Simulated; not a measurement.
# How fast states decay through RbLiZnSO

Wanted: the relaxed cell of RbLiZnSO, its band edges and its decay constants. It is built by putting O for part of the S in the RbLiZnS2 structure of space group I-4m2, with the volume rescaled by atomic radii. The parent structure comes from the Materials Project.

Program: an electronic-structure code. Level of theory: LDA DFT, plane waves, PAW files, in the first sound run; inputs show where later runs differ. Results are calculated unless marked as measured.

The structure was built from a prototype and need not be the compound's stable phase.

**1. The structure**

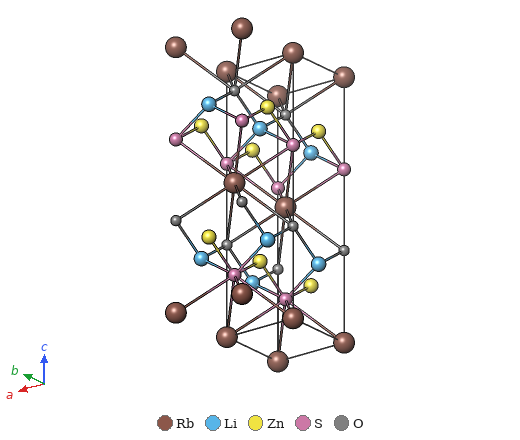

The starting structure, seen from a free direction (rubidium brown, lithium blue, zinc yellow, sulfur pink, oxygen grey). 1×2×1 cells are drawn. This picture shows the conventional cell, with its axes. Some periodic images of atoms are drawn too.

**2. Relaxing the new crystal**

The substituted atoms don't fit the parent's cell, so cell and atoms relax together. A small smearing keeps the run stable in case the gap closes on the way.

input.yaml

```yaml
crystal:
  lattice:
    - [-1.9587307125, 1.9587307125, 6.6959983714]
    - [1.9587307125, -1.9587307125, 6.6959983714]
    - [1.9587307125, 1.9587307125, -6.6959983714]
  atoms:
    - { symbol: Rb, position: [0.0, 0.0, 0.0] }
    - { symbol: Li, position: [0.25, 0.75, 0.5] }
    - { symbol: Zn, position: [0.75, 0.25, 0.5] }
    - { symbol: S, position: [0.65286, 0.65286, 0.0] }
    - { symbol: O, position: [0.34714, 0.34714, 0.0] }
kpoints:
  mp_grid: { grid: [8, 8, 8] }
scf:
  occupations: { method: gaussian, width: 0.03 }
hamiltonian:
  xc: lda
output:
  forces: true
  stress: true
relax:
  f_tol: 0.02
  max_steps: 60
  cell: {}
```

Run with:

```
$ dft run input.yaml --threads 2 --pin off --max-ram 4096MiB --backend cpu --events-out ev --progress --plain --runs-dir out
```

Numbers of over 12 decimals in the logs are rounded to 6 here.

The program printed:

```text
basis.fft_grid_basis auto: the FFT boxes are laid along the combinations [[1, 0, 1], [0, 1, 1], [0, 0, 1]] of the cell's own vectors, 3.917, 3.917 and 7.246 Å long. The dense box has 27×27×50 points. Along the cell's own vectors, as sized, it would have 50×50×50, 3.43 times as many. Of the 4 symmetry operations that the crystal satisfies within crystal.symmetry.tolerance (time reversal apart; of a slab, those that ke [...]
Engine: dft, aarch64-unknown-linux-gnu
Pseudopotentials: kind: paw
Pseudopotential: Rb, paw, valence charge 9, recommended cutoff 420 eV (normal), Rb.paw
Pseudopotential: Li, paw, valence charge 3, recommended cutoff 420 eV (normal), Li.paw
Pseudopotential: Zn, paw, valence charge 12, recommended cutoff 420 eV (normal), Zn.paw
Pseudopotential: S, paw, valence charge 6, recommended cutoff 420 eV (normal), S.paw
Pseudopotential: O, paw, valence charge 6, recommended cutoff 420 eV (normal), O.paw
Functional definition: SPW92
  exchange = slater_x
  correlation = pw_c
Crystal: 5 atoms, lattice volume = 102.760 Å³
Basis set: ecut = 420 eV, 2019 PW (Γ), FFT grids on a1+a3, a2+a3, a3
Bands: 23, of which v1, the nominal top of the filled ones, is band 18 counted from 1 (17 counted from 0)
Symmetry: 4 space group operations
Space group: Imm2 (ITA 44), of the structure as read, at distance tolerance 4.7e-5 Å
k-points: 95 of 512 (time reversal used)
Non-local potential: Rb, projectors of the file, l = 0: 3, l = 1: 2, l = 2: 2
Non-local potential: Li, projectors of the file, l = 0: 3, l = 1: 2, l = 2: 1
Non-local potential: Zn, projectors of the file, l = 0: 2, l = 1: 2, l = 2: 3, l = 3: 1
Non-local potential: S, projectors of the file, l = 0: 2, l = 1: 2, l = 2: 2
Non-local potential: O, projectors of the file, l = 0: 2, l = 1: 2, l = 2: 1
PAW form: soft (Blöchl's): semilocal exchange-correlation on the pseudo side does not see the compensation charge
PAW frozen core: Rb, regenerated for the run's functional, and the local potential with it (the file was generated under x = pbe(κ = 0.804, μ = 0.219515), c = pbe(β = 0.066725))
PAW frozen core: Zn, regenerated for the run's functional, and the local potential with it (the file was generated under x = pbe(κ = 0.804, μ = 0.219515), c = pbe(β = 0.066725))
PAW frozen core: S, regenerated for the run's functional, and the local potential with it (the file was generated under x = pbe(κ = 0.804, μ = 0.219515), c = pbe(β = 0.066725))
PAW frozen core: O, regenerated for the run's functional, and the local potential with it (the file was generated under x = pbe(κ = 0.804, μ = 0.219515), c = pbe(β = 0.066725))
PAW one-centre angular grid: Rb, 110 points (default); XC on 64 Gauss nodes
PAW one-centre angular grid: Li, 110 points (default); XC on 64 Gauss nodes
PAW one-centre angular grid: Zn, 590 points (default); XC on 64 Gauss nodes
PAW one-centre angular grid: S, 110 points (default); XC on 64 Gauss nodes
PAW one-centre angular grid: O, 110 points (default); XC on 64 Gauss nodes
Initial density: superposition of atomic densities (neutral atoms: chi_scale 0, normalization atom), corrected by the library's trained network
Initial wavefunctions: pseudopotential atomic-orbital guess
Functional: x = slater, c = lda
SCF iter   1: F=—  HF=-8046.414006 eV  |F-HF|=—  |Δ(HF+E_count)|=         —  Δρ=1.16e-2  dr2=1.48e-1  ethr=1.77e-3  ⟨swp⟩=6.7  Hψ=11006  notcnv=0
preconditioner: auto → Resta (q_TF=auto, 2.291 Å⁻¹)  ε∞=4.5  [insulator: Δε(μ)=1.283 eV  Ē_g=11.084 eV  σ=0.030 eV  W_gap=1.00  n_scr=24 (ndim 8)  ℏωp=20.7 eV  f_vac=0.020  D(μ)=0.00/eV (n_scr^D=0)  ε∞_Penn≈4.5]
SCF iter   2: F=—  HF=-8046.391250 eV  |F-HF|=—  |Δ(HF+E_count)|=   2.28e-2  Δρ=8.17e-3  dr2=6.42e-2  ethr=4.10e-4  ⟨swp⟩=2.0  Hψ=4844  notcnv=0  defer=92
SCF iter   3: F=—  HF=-8046.380626 eV  |F-HF|=—  |Δ(HF+E_count)|=   1.06e-2  Δρ=2.44e-3  dr2=6.16e-3  ethr=1.78e-4  ⟨swp⟩=2.1  Hψ=3993  notcnv=0  defer=95
SCF iter   4: F=—  HF=-8046.378873 eV  |F-HF|=—  |Δ(HF+E_count)|=   1.75e-3  Δρ=8.11e-4  dr2=5.64e-4  ethr=1.71e-5  ⟨swp⟩=2.0  Hψ=3306  notcnv=0  defer=95
SCF iter   5: F=—  HF=-8046.378775 eV  |F-HF|=—  |Δ(HF+E_count)|=   9.78e-5  Δρ=3.15e-4  dr2=9.10e-5  ethr=1.57e-6  ⟨swp⟩=2.0  Hψ=2894  notcnv=0  defer=95
SCF iter   6: F=—  HF=-8046.378743 eV  |F-HF|=—  |Δ(HF+E_count)|=   3.14e-5  Δρ=7.82e-5  dr2=1.01e-5  ethr=2.53e-7  ⟨swp⟩=2.0  Hψ=2994  notcnv=0  defer=95
SCF iter   7: F=—  HF=-8046.378744 eV  |F-HF|=—  |Δ(HF+E_count)|=   1.02e-6  Δρ=2.41e-5  dr2=7.07e-7  ethr=2.80e-8  ⟨swp⟩=2.9  Hψ=3890  notcnv=0  defer=95
SCF iter   8: F=-8046.378745 eV  HF=-8046.378745 eV  |F-HF|=6.46e-11  |Δ(HF+E_count)|=   1.08e-7  Δρ=3.84e-6  dr2=2.20e-8  ethr=2.78e-10  ⟨swp⟩=5.0  Hψ=8740  notcnv=0
SCF 1 converged in 8 iterations: F = -8046.378745 eV  dr2 = 2.20e-8
  greatest PAW one-centre occupation: 1.000 electrons in one spin orbital (limit 2), on the Li atom at site 1 (counted from 0), in its partial waves of l = 0
relax step   1: F+E_penalty+E_count = -8046.37874450 eV  Δ(F+E_penalty+E_count) = +0.000e0 eV  max|allowed force component| = 2.102e0 eV/Å  Δτ_max = 0.0000 Å  P = -8.315 GPa  Ω = 102.760 Å³  (8 SCF iters, dr2 threshold 1.00e-7 eV, accepted)
Crystal: 5 atoms, lattice volume = 91.823 Å³
Basis set: ecut = 420 eV, 1817 PW (Γ), FFT grids on a1+a3, a2+a3, a3
Initial density: handed on by an earlier stage of this run
Initial wavefunctions: those handed on with the density
iter 1 solved again at ethr=4.16e-4 eV; its pass at ethr=3.10e-3 eV (dr2=1.50e-1 eV) is discarded
SCF iter   1: F=—  HF=-8047.438937 eV  |F-HF|=—  |Δ(HF+E_count)|=         —  Δρ=1.68e-2  dr2=1.54e-1  ethr=4.16e-4  ⟨swp⟩=1.0  Hψ=13518  notcnv=0
preconditioner: auto → Resta (q_TF=auto, 2.334 Å⁻¹)  ε∞=4.6  [insulator: Δε(μ)=1.675 eV  Ē_g=11.566 eV  σ=0.030 eV  W_gap=1.00  n_scr=20 (ndim 8)  ℏωp=21.9 eV  f_vac=0.000  D(μ)=0.00/eV (n_scr^D=0)  ε∞_Penn≈4.6]
SCF iter   2: F=—  HF=-8047.391863 eV  |F-HF|=—  |Δ(HF+E_count)|=   4.71e-2  Δρ=7.47e-3  dr2=3.22e-2  ethr=4.16e-4  ⟨swp⟩=2.7  Hψ=3751  notcnv=0
SCF iter   3: F=—  HF=-8047.382396 eV  |F-HF|=—  |Δ(HF+E_count)|=   9.47e-3  Δρ=1.48e-3  dr2=1.32e-3  ethr=8.93e-5  ⟨swp⟩=2.8  Hψ=4314  notcnv=0  defer=1
SCF iter   4: F=—  HF=-8047.382031 eV  |F-HF|=—  |Δ(HF+E_count)|=   3.65e-4  Δρ=7.86e-4  dr2=4.63e-4  ethr=3.66e-6  ⟨swp⟩=2.0  Hψ=3511  notcnv=0  defer=1
SCF iter   5: F=—  HF=-8047.381900 eV  |F-HF|=—  |Δ(HF+E_count)|=   1.31e-4  Δρ=3.36e-4  dr2=9.25e-5  ethr=1.29e-6  ⟨swp⟩=2.0  Hψ=2839  notcnv=0  defer=1
[...]
Basis set: ecut = 420 eV, 1607 PW (Γ), FFT grids on a1+a3, a2+a3, a3
iter 1 solved again at ethr=1.43e-4 eV; its pass at ethr=3.10e-3 eV (dr2=5.16e-2 eV) is discarded
SCF iter   1: F=—  HF=-8047.607321 eV  |F-HF|=—  |Δ(HF+E_count)|=         —  Δρ=6.79e-3  dr2=5.17e-2  ethr=1.43e-4  ⟨swp⟩=2.0  Hψ=15498  notcnv=0
preconditioner: auto → Resta (q_TF=auto, 2.377 Å⁻¹)  ε∞=4.8  [insulator: Δε(μ)=1.773 eV  Ē_g=11.922 eV  σ=0.030 eV  W_gap=1.00  n_scr=20 (ndim 8)  ℏωp=23.2 eV  f_vac=0.000  D(μ)=0.00/eV (n_scr^D=0)  ε∞_Penn≈4.8]
SCF iter   2: F=—  HF=-8047.594543 eV  |F-HF|=—  |Δ(HF+E_count)|=   1.28e-2  Δρ=3.02e-3  dr2=1.11e-2  ethr=1.43e-4  ⟨swp⟩=2.3  Hψ=3171  notcnv=0
SCF iter   3: F=—  HF=-8047.591594 eV  |F-HF|=—  |Δ(HF+E_count)|=   2.95e-3  Δρ=1.00e-3  dr2=8.27e-4  ethr=3.08e-5  ⟨swp⟩=2.5  Hψ=3920  notcnv=0
SCF iter   4: F=—  HF=-8047.591539 eV  |F-HF|=—  |Δ(HF+E_count)|=   5.51e-5  Δρ=8.41e-4  dr2=4.78e-4  ethr=2.30e-6  ⟨swp⟩=2.0  Hψ=4060  notcnv=0  defer=3
SCF iter   5: F=—  HF=-8047.591379 eV  |F-HF|=—  |Δ(HF+E_count)|=   1.61e-4  Δρ=1.37e-4  dr2=1.65e-5  ethr=1.33e-6  ⟨swp⟩=2.0  Hψ=3432  notcnv=0  defer=3
SCF iter   6: F=—  HF=-8047.591379 eV  |F-HF|=—  |Δ(HF+E_count)|=   1.65e-7  Δρ=8.33e-5  dr2=4.98e-6  ethr=4.58e-8  ⟨swp⟩=2.2  Hψ=3714  notcnv=0  defer=3
SCF iter   7: F=-8047.591377 eV  HF=-8047.591377 eV  |F-HF|=9.74e-8  |Δ(HF+E_count)|=   1.44e-6  Δρ=2.59e-5  dr2=3.78e-7  ethr=1.39e-9  ⟨swp⟩=4.2  Hψ=11068  notcnv=0
SCF 3 converged in 7 iterations: F = -8047.591377 eV  dr2 = 3.78e-7
relax step   3: F+E_penalty+E_count = -8047.59137717 eV  Δ(F+E_penalty+E_count) = -2.095e-1 eV  max|allowed force component| = 3.691e-1 eV/Å  Δτ_max = 0.0874 Å  P = +0.541 GPa  Ω = 82.234 Å³  energy of the carried Pulay correction = +2.511e-2 eV  (7 SCF iters, dr2 threshold 5.00e-7 eV, accepted)
[...]
relax step   4: F+E_penalty+E_count = -8047.60341208 eV  Δ(F+E_penalty+E_count) = -1.203e-2 eV  max|allowed force component| = 8.394e-2 eV/Å  Δτ_max = 0.0482 Å  P = +0.011 GPa  Ω = 81.549 Å³  energy of the carried Pulay correction = +2.605e-2 eV  (6 SCF iters, dr2 threshold 5.00e-7 eV, accepted)
[...]
relax step   5: F+E_penalty+E_count = -8047.60534053 eV  Δ(F+E_penalty+E_count) = -1.928e-3 eV  max|allowed force component| = 5.863e-2 eV/Å  Δτ_max = 0.0169 Å  P = -0.120 GPa  Ω = 81.918 Å³  energy of the carried Pulay correction = +2.554e-2 eV  (6 SCF iters, dr2 threshold 4.40e-7 eV, accepted)
[...]
relax step   6: F+E_penalty+E_count = -8047.60595423 eV  Δ(F+E_penalty+E_count) = -6.137e-4 eV  max|allowed force component| = 3.930e-2 eV/Å  Δτ_max = 0.0114 Å  P = +0.003 GPa  Ω = 81.864 Å³  energy of the carried Pulay correction = +2.562e-2 eV  (6 SCF iters, dr2 threshold 2.15e-7 eV, accepted)
[...]
relax step   7: F+E_penalty+E_count = -8047.60622068 eV  Δ(F+E_penalty+E_count) = -2.664e-4 eV  max|allowed force component| = 1.189e-2 eV/Å  Δτ_max = 0.0092 Å  P = -0.007 GPa  Ω = 81.770 Å³  energy of the carried Pulay correction = +2.575e-2 eV  (5 SCF iters, dr2 threshold 9.65e-8 eV, accepted)
[...]
relax step   8: F+E_penalty+E_count = -8047.59497407 eV  Δ(F+E_penalty+E_count) = +1.125e-2 eV  max|allowed force component| = 1.193e-2 eV/Å  Δτ_max = 0.0000 Å  P = -0.195 GPa  Ω = 81.770 Å³  stress off target by 2.28e-1 GPa  SCF on the basis re-selected at this cell (its energy is not comparable with the rows above)  (8 SCF iters)
[...]
relax step   9: F+E_penalty+E_count = -8047.59571994 eV  Δ(F+E_penalty+E_count) = -7.459e-4 eV  max|allowed force component| = 9.970e-3 eV/Å  Δτ_max = 0.0035 Å  P = +0.015 GPa  Ω = 81.437 Å³  energy of the carried Pulay correction = +5.177e-4 eV  (5 SCF iters, dr2 threshold 1.30e-7 eV, accepted)
iter 1 solved again at ethr=1.91e-7 eV; its pass at ethr=3.10e-3 eV (dr2=6.88e-5 eV) is discarded
SCF iter   1: F=—  HF=-8047.595207 eV  |F-HF|=—  |Δ(HF+E_count)|=         —  Δρ=2.56e-5  dr2=1.37e-7  ethr=1.91e-7  ⟨swp⟩=3.4  Hψ=17468  notcnv=0
preconditioner: auto → Resta (q_TF=auto, 2.381 Å⁻¹)  ε∞=4.8  [insulator: Δε(μ)=1.767 eV  Ē_g=11.995 eV  σ=0.030 eV  W_gap=1.00  n_scr=20 (ndim 8)  ℏωp=23.3 eV  f_vac=0.000  D(μ)=0.00/eV (n_scr^D=0)  ε∞_Penn≈4.8]
SCF iter   2: F=—  HF=-8047.595204 eV  |F-HF|=—  |Δ(HF+E_count)|=   3.11e-6  Δρ=1.49e-5  dr2=7.98e-8  ethr=3.81e-10  ⟨swp⟩=2.1  Hψ=3888  notcnv=0
SCF iter   3: F=—  HF=-8047.595203 eV  |F-HF|=—  |Δ(HF+E_count)|=   1.75e-8  Δρ=7.79e-6  dr2=1.03e-8  ethr=2.22e-10  ⟨swp⟩=2.0  Hψ=3167  notcnv=0
SCF iter   4: F=—  HF=-8047.595203 eV  |F-HF|=—  |Δ(HF+E_count)|=  9.19e-10  Δρ=7.22e-7  dr2=3.90e-10  ethr=2.85e-11  ⟨swp⟩=2.0  Hψ=3700  notcnv=0
SCF iter   5: F=—  HF=-8047.595203 eV  |F-HF|=—  |Δ(HF+E_count)|=  1.18e-11  Δρ=2.35e-7  dr2=5.95e-11  ethr=1.08e-12  ⟨swp⟩=2.7  Hψ=3602  notcnv=0
SCF iter   6: F=-8047.595203 eV  HF=-8047.595203 eV  |F-HF|=1.27e-11  |Δ(HF+E_count)|=  3.64e-12  Δρ=1.60e-7  dr2=1.66e-11  ethr=1.00e-12  ⟨swp⟩=4.0  Hψ=7601  notcnv=0
SCF 10 converged in 6 iterations: F = -8047.595203 eV  dr2 = 1.66e-11
relax step  10: F+E_penalty+E_count = -8047.59520349 eV  Δ(F+E_penalty+E_count) = +5.164e-4 eV  max|allowed force component| = 9.995e-3 eV/Å  Δτ_max = 0.0000 Å  P = +0.009 GPa  Ω = 81.437 Å³  stress off target by 3.67e-2 GPa  SCF on the basis re-selected at this cell (its energy is not comparable with the rows above)  (6 SCF iters)
basis re-selected at this cell: Δ(F+E_penalty+E_count) = +5.164e-4 eV, ΔP = -0.007 GPa vs the last step (what re-selecting the basis moved, of the pressure what is left beyond the Pulay correction that the steps carried, after the strain that the cell walked since its last selection, with what the two solves' SCF thresholds leave and, on support functions, any second-order correction that the steps lacked; it is no m [...]
SCF converged after 6 iterations
Free energy (F): -8047.595203 eV
Harris-Foulkes:  -8047.595203 eV  (|F-HF|=1.27e-11)
Internal energy: -8047.595203 eV  (E = F + TS)
E sigma→0 (E₀):  -8047.595203 eV
Fermi energy:    7.237396 eV
--- Per-component energies (eV) ---
  E_band       = -117.834013
  E_kinetic    = 632.027638
  E_local      = -3237.912011  (includes V_loc(G=0)·N_el)
  E_nonlocal   = 841.925849
  E_hartree    = 1263.558298
  E_xc         = -447.106656
  E_vxc        = -388.817558  (∫ρ·V_xc dr)
  E_paw        = -5014.608411  (= ΣΔE_a)
  E_vpaw       = -492.176776  (= ΣTr[D̂ρ^β])
  E_aug_tail   = 0.002129  (compensation charges beyond the density's cutoff)
  E_ewald      = -2087.560558
  E_core_change = 2.078520  (= ΣΔE_core)
  E_smearing   = -0.000000  (= −TS)
  E_closure    = 0.000000  (closes the sum)
  Σ components = -8047.595203   (vs F -8047.595203, Δ=0.00e0)
--- Forces (eV/Å), atoms counted from 1 ---
  atom   1  Rb     0.00000000    -0.00000000    -0.00459268
  atom   2  Li    -0.00000000     0.00000000    -0.00310044
  atom   3  Zn     0.00000000    -0.00000000    -0.00321877
  atom   4  S      0.00000000    -0.00000000     0.00092646
  atom   5  O     -0.00000000     0.00000000     0.00999733
  max |Σ_I F_I| component: 1.19e-5 eV/Å
--- Stress (GPa, compression-positive) ---
       -0.022090       0.000000       0.000000
        0.000000       0.036728      -0.000000
        0.000000      -0.000000       0.011647
  P = ⅓ Tr σ = 0.0088 GPa (0.088 kbar)
--- Relaxed structure (8 steps of the walk, 8 accepted, 2 SCFs on fresh bases) ---
  F+E_penalty+E_count = -8047.59520349 eV   max|allowed force component| = 9.995e-3 eV/Å   (the final SCF, on the basis selected at the relaxed cell)
  cell:  # Å, volume = 81.4375 Å³
    - [-1.851772, 1.779267, 6.179251]
    - [1.851772, -1.779267, 6.179251]
    - [1.851772, 1.779267, -6.179251]
  atoms:
    - { symbol: Rb, position: [-0.010777, -0.010777, 0.0] }
    - { symbol: Li, position: [0.273002, 0.773002, 0.500000] }
    - { symbol: Zn, position: [0.755973, 0.255973, 0.500000] }
    - { symbol: S, position: [0.648366, 0.648366, 0.0] }
    - { symbol: O, position: [0.333435, 0.333435, 0.0] }
```

It took 92 s on 2 threads of Arm Neoverse V2, shared host; peak memory 0.48 GiB.

Relaxation path:

| step | energy less that of the first step (eV) | largest force component (eV/Å) | pressure (GPa) | volume (Å³) |
| --- | --- | --- | --- | --- |
| 1 | 0.0000 | 2.1022 | -8.32 | 102.76 |
| 2 | -1.0031 | 0.6604 | -5.14 | 91.82 |
| 3 | -1.2126 | 0.3691 | 0.54 | 82.23 |
| 4 | -1.2247 | 0.0839 | 0.01 | 81.55 |
| 5 | -1.2266 | 0.0586 | -0.12 | 81.92 |
| 6 | -1.2272 | 0.0393 | 0.00 | 81.86 |
| 7 | -1.2275 | 0.0119 | -0.01 | 81.77 |
| 8* | -1.2162 | 0.0119 | -0.20 | 81.77 |
| 9 | -1.2170 | 0.0100 | 0.02 | 81.44 |
| 10* | -1.2165 | 0.0100 | 0.01 | 81.44 |

Relaxation steps marked * repeat the geometry before them on a plane-wave basis chosen anew for their cell, so energy and pressure can jump there.

Forces are held to the 4 operations that the run works with; a distortion that breaks them can't arise in this run.

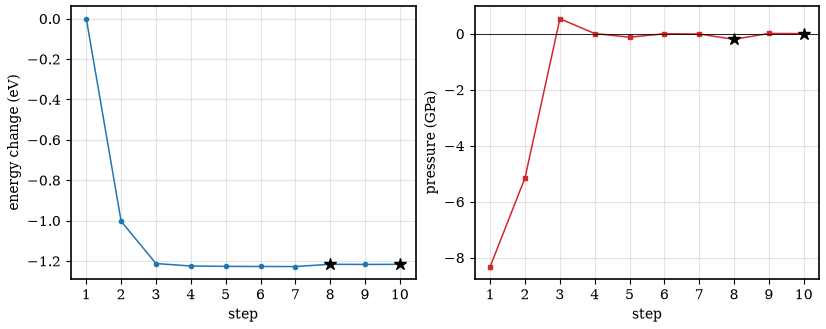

Energy and pressure along the relaxation. Stars mark steps on a basis chosen anew.

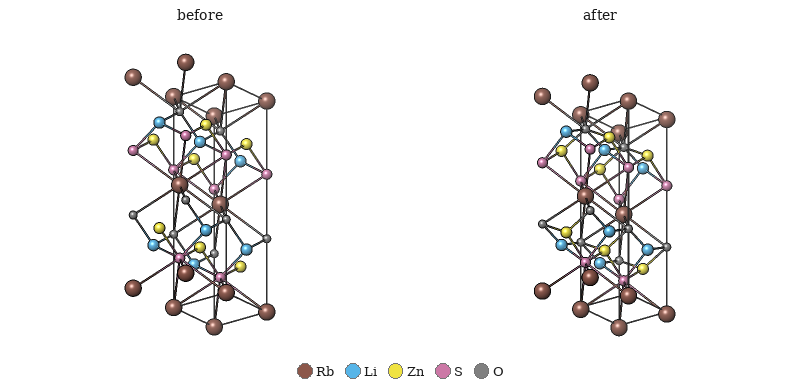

Before and after, at one scale.

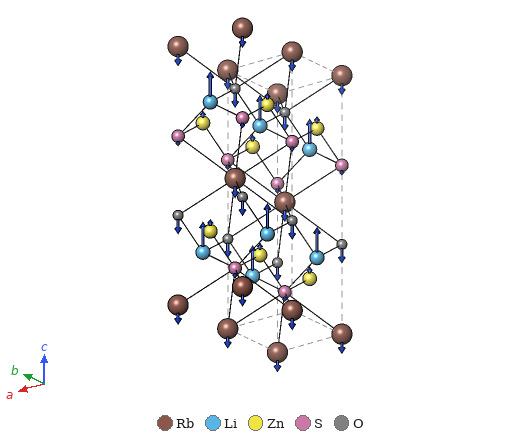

Displacements in the relaxation, exaggerated, measured against the changing cell; the longest in the cell stands for 0.28 Å. 1×2×1 conventional cells are drawn. Some periodic images of atoms are drawn too.

| conventional cell, symmetrised | before | after | change |
| --- | --- | --- | --- |
| a (Å) | 3.917 | 3.559 | -9.2 % |
| b (Å) | 3.917 | 3.704 | -5.5 % |
| c (Å) | 13.392 | 12.359 | -7.7 % |
| volume (Å³/atom) | 20.55 | 16.29 | -20.7 % |

The atoms that moved most (Å, as changes of fractional coordinates times the final cell):

| atom | dx | dy | dz | length |
| --- | --- | --- | --- | --- |
| Li2 | 0.000 | 0.000 | 0.284 | 0.284 |
| O5 | 0.000 | 0.000 | -0.169 | 0.169 |
| Rb1 | 0.000 | 0.000 | -0.133 | 0.133 |
| Zn3 | 0.000 | 0.000 | 0.074 | 0.074 |
| S4 | 0.000 | 0.000 | -0.056 | 0.056 |

The relaxed structure:

```xyz
5
Lattice="-1.8518 1.7793 6.1793 1.8518 -1.7793 6.1793 1.8518 1.7793 -6.1793" Properties=species:S:1:pos:R:3 pbc="T T T"
Rb    0.0000    0.0000   -0.1332
Li    1.8518    0.0000    3.3739
Zn    0.0000    1.7793    3.1634
S     0.0000    0.0000    8.0128
O     0.0000    0.0000    4.1208
```

This step gave:

- free energy: -8047.5952 eV
- Fermi energy: 7.237 eV
- pressure: 0.008762 GPa

The largest force component on a free atom ends at 0.0100 eV/Å.

[end of part 1 of 3]

[Logs are printed without paths, hosts, clocks, repeated set-up lines and the standing remarks that a program may print on its own settings, such as how far it seeks lower states.]

[Hosts, paths, dates, database ids (printed as entryN), source tags and the programs' standing remarks are cut or masked in the printed files.]
